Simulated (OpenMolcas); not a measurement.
# doublet [AlH3]+: levels of theory compared

Wanted: a comparison of 6 runs (UHF/3-21G, UB3LYP/3-21G, UM06-2X/3-21G, UPBE0/3-21G, ROMP2/3-21G, ROCCSD(T)/3-21G) of doublet [AlH3]+. 

The calculation is run with OpenMolcas 26.06.

**1. The system as given**

[AlH3]+: 4 atoms, total charge +1, spin state doublet. SMILES of the parent species: `[H][Al]([H])[H]`. Geometry: a GFN2-xTB relaxation, a rough one for these elements and not checked as a minimum. That shape belongs to the parent species and isn't relaxed for this state.

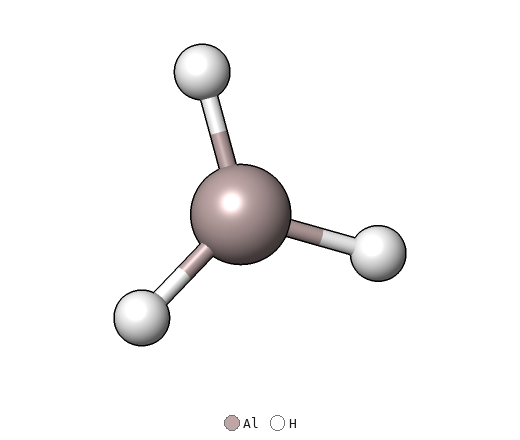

Viewed from a chosen angle; aluminium light grey, hydrogen white.

**2. The energy at UHF/3-21G (run 1)**

Input file job.input:

```
* AlH3 Hartree-Fock

&GATEWAY
  BasLib=$CurrDir
  Coord
  4
  angstrom
  Al      -0.000010      -0.000020       0.000020
  H        1.552650      -0.030520       0.014610
  H       -0.749810       1.359840      -0.019120
  H       -0.802830      -1.329300       0.004480
  Basis=3-21G
  Group=NoSym

&SEWARD

&SCF
  UHF
  Charge=1
  Spin=2
  Thresholds=1e-10 1e-07 1e-07 1e-05
  PrOrbitals=1 1
```

The basis set 3-21G is read from a file made from the Basis Set Exchange's data (not shown).

Launch:

```bash
$ export MOLCAS_MEM=1860
$ pymolcas job.input > job.log
```

The program printed:

```text
--- Start Module: gateway ---
[...]
--- Stop Module: gateway /rc=_RC_ALL_IS_WELL_ ---
--- Start Module: seward ---
[...]
      Basis functions           19
--- Stop Module: seward /rc=_RC_ALL_IS_WELL_ ---
--- Start Module: scf ---
[...]
       Convergence after  26 Iterations
[...]
::    Total SCF energy                               -241.8867721247
[...]
      Total spin, S                                     0.5417265799
[...]
      Total electronic charge=   15.000000
      Total            charge=    1.000000
[...]
      Dipole Moment (debye):
      Origin of the operator (angstrom)=   -0.0000   -0.0000    0.0000
                   X=  8.6197E-01               Y=  1.4253E+00               Z= -4.7274E-03           Total=  1.6657E+00
      Center of Charge (angstrom)
[...]
--- Stop Module: scf /rc=_RC_ALL_IS_WELL_ ---
[...]
```

It took 1.7 s on 1 thread of Arm Neoverse V2, shared host; peak memory 0.37 GiB.

**3. The energy at UB3LYP/3-21G (run 2)**

Input file job.input:

```
&GATEWAY
  BASLIB
  $CurrDir
  COORD
  4
  angstrom
  Al      -0.000010      -0.000020       0.000020
  H        1.552650      -0.030520       0.014610
  H       -0.749810       1.359840      -0.019120
  H       -0.802830      -1.329300       0.004480
  BASIS
  3-21G
  GROUP
  NoSym

&SEWARD
  GRIDINPUT
  Grid=UltraFine
  End of Grid

&SCF
  UHF
  CHARGE
  1
  SPIN
  2
  KSDFT
  B3LYP
  THRESHOLDS
  1e-10 1e-07 1e-07 1e-05
  PRORBITALS
  1 1
```

The basis set 3-21G is read from a file made from the Basis Set Exchange's data (not shown).

Launch:

```bash
$ export MOLCAS_MEM=1860
$ pymolcas job.input > job.log
```

The program printed:

```text
--- Start Module: gateway ---
[...]
--- Stop Module: gateway /rc=_RC_ALL_IS_WELL_ ---
--- Start Module: seward ---
[...]
      Basis functions           19
--- Stop Module: seward /rc=_RC_ALL_IS_WELL_ ---
--- Start Module: scf ---
[...]
       Convergence after  26 Iterations
[...]
::    Total KS-DFT energy                            -242.4444179141
[...]
      Total spin, S                                     0.5049482131
[...]
      Total electronic charge=   15.000000
      Total            charge=    1.000000
[...]
      Dipole Moment (debye):
      Origin of the operator (angstrom)=   -0.0000   -0.0000    0.0000
                   X= -5.7919E-01               Y=  1.0534E+00               Z= -1.4720E-02           Total=  1.2023E+00
      Center of Charge (angstrom)
[...]
--- Stop Module: scf /rc=_RC_ALL_IS_WELL_ ---
[...]
```

Run time: 8.7 s. Hardware: 1 thread of Arm Neoverse V2, shared host; peak memory 0.37 GiB.

Runs 3 to 5 aren't shown in full; the table further down has their settings and results.

**4. The energy at ROCCSD(T)/3-21G (run 6)**

Input file job.input:

```
&GATEWAY
 BASLIB=$CurrDir
 COORD
 4
 angstrom
 Al      -0.000010      -0.000020       0.000020
 H        1.552650      -0.030520       0.014610
 H       -0.749810       1.359840      -0.019120
 H       -0.802830      -1.329300       0.004480
 BASIS=3-21G
 GROUP=NoSym

&SEWARD

&SCF
 UHF
 CHARGE=1
 SPIN=2
 THRESHOLDS=1e-10 1e-07 1e-07 1e-05
 PRORBITALS=1 1

&RASSCF
 FILEORB=$Project.UnaOrb
 SPIN=2
 NACTEL=1 0 0
 INACTIVE=7
 RAS2=1
 OUTORBITALS=Canonical
 ORBLISTING=Nothing

&MOTRA
 JOBIPH
 FROZEN=5

&CCSDT
 CCT
 TRIPLES=3
 ITERATIONS=80
 ACCURACY=1e-08
 EXTRAPOLATION=5 4
```

The basis set 3-21G is read from a file made from the Basis Set Exchange's data (not shown).

Launch:

```bash
$ export MOLCAS_MEM=1860
$ pymolcas job.input > job.log
```

The program printed:

```text
--- Start Module: gateway ---
[...]
--- Stop Module: gateway /rc=_RC_ALL_IS_WELL_ ---
[...]
      Basis functions           19
[...]
       Convergence after  26 Iterations
[...]
::    Total SCF energy                               -241.8867721247
[...]
      Total spin, S                                     0.5417265799
[...]
      Number of active orbitals                  1
[...]
      Spin quantum number                      0.5
[...]
      Active orbitals                            1
[...]
      Number of CSFs                             1
[...]
      Number of root(s) required                 1
[...]
      Convergence after 29 iterations
[...]
      printout of CI-coefficients larger than  0.05 for root  1
      energy=    -241.882387
      conf/sym  1     Coeff  Weight
             1  u   1.00000 1.00000
      Natural orbitals and occupation numbers for root  1
      sym 1:   1.000000
      ************************************************************************************************************************
      *                                                    Final results                                                     *
[...]
::    RASSCF root number  1 Total energy:   -241.88238688
[...]
      Total electronic charge=   15.000000
      Total            charge=    1.000000
[...]
      Dipole Moment (debye):
      Origin of the operator (angstrom)=   -0.0000   -0.0000    0.0000
                   X=  2.7048E+00               Y= -5.3178E-02               Z=  2.5552E-02           Total=  2.7055E+00
      Center of Charge (angstrom)
[...]
--- Start Module: motra ---
[...]
      *** WARNING: Default frozen orbitals is overwritten by user input.
      *** Default values:   2
[...]
--- Stop Module: motra /rc=_RC_ALL_IS_WELL_ ---
--- Start Module: ccsdt ---
[...]
      Convergence after                    19  Iterations
      Total energy (diff) :    -241.93967565      -0.00000001
[...]
 METHOD                       : CCSD+T(CCSD)+<T3(1)WT1>+<T3(1)UT2> = CCSD(T)
[...]
       CCSD     =      -241.9396756457890
[...]
--- Stop Module: ccsdt /rc=_RC_ALL_IS_WELL_ ---
[...]
```

Wall time 2.8 s (1 thread of Arm Neoverse V2, shared host); peak memory 0.37 GiB.

**5. The series**

```tsv
run	level	integration grid	frozen core orbitals	energy (Eh)	HOMO energy (eV)	LUMO energy (eV)	⟨S²⟩	wall time
1	UHF/3-21G	–	–	-241.886772	-17.80	-9.90	0.835	1.7 s
2	UB3LYP/3-21G	UltraFine	–	-242.444418	-15.27	-14.17	0.760	8.7 s
3	UM06-2X/3-21G	UltraFine	–	-242.369688	-16.36	-13.02	0.761	10 s
4	UPBE0/3-21G	UltraFine	–	-242.295806	-15.32	-13.90	0.771	8.1 s
5	ROMP2/3-21G	–	5	-241.921027	–	–	–	2.7 s
6	ROCCSD(T)/3-21G	–	5	-241.940606	–	–	–	2.8 s
```

**6. What came out**

| quantity | value |
| --- | --- |
| run 6: total energy | -241.94061 Eh |
| run 6: (T) correction | -0.93 mEh |

What this shows: Totals of different functionals can't be ranked against each other. All runs together took 34 s, the longest 10 s.
